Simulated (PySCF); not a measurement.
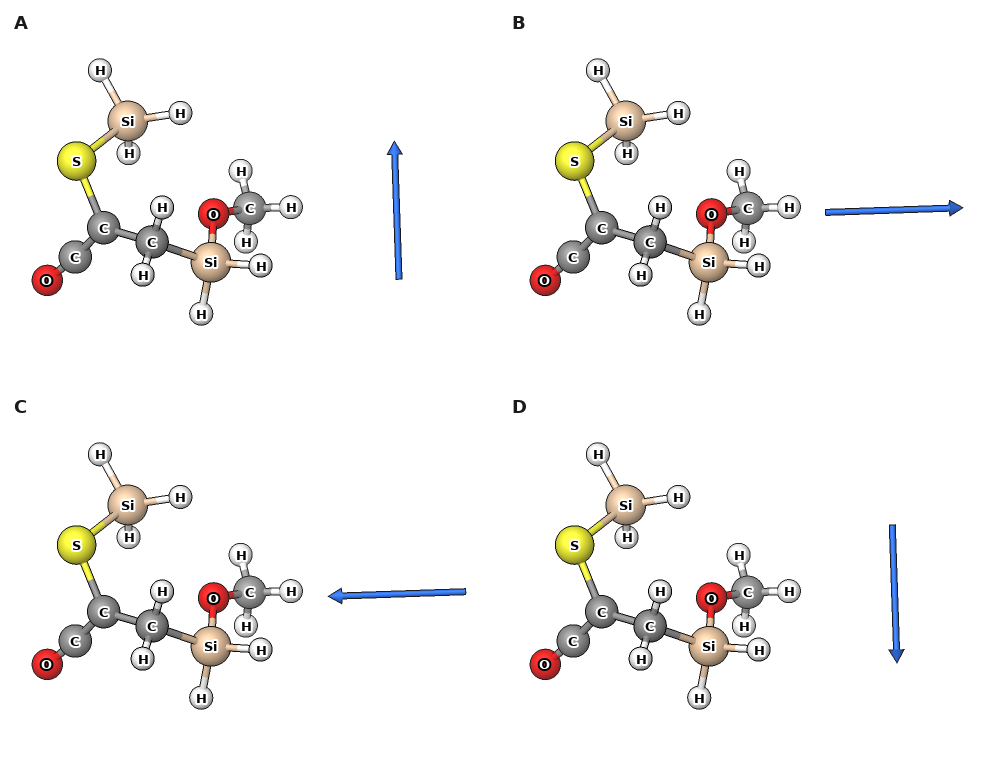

The same molecule four times, each with an arrow. The geometry was computed by an optimisation with GFN2-xTB. No frequency run is at hand to confirm it as a minimum. Properties computed with PBE0/pcSseg-1, gas phase (PySCF 2.14.0).

Which arrow points along the dipole moment, from the negative to the positive end?

B. The dipole moment is 3.64 D.

The geometry is semi-empirical. Around Si such bond lengths and angles can be off by a tenth of an ångström or more and by several degrees, and values that hang on the shape move with them.

The PBE0/pcSseg-1 NMR shielding run behind this (19 atoms in its input) needed 1.7 min of wall time on one thread of Arm Neoverse N1, with a peak memory of 1.1 GiB. The host was shared, so the time is rough.
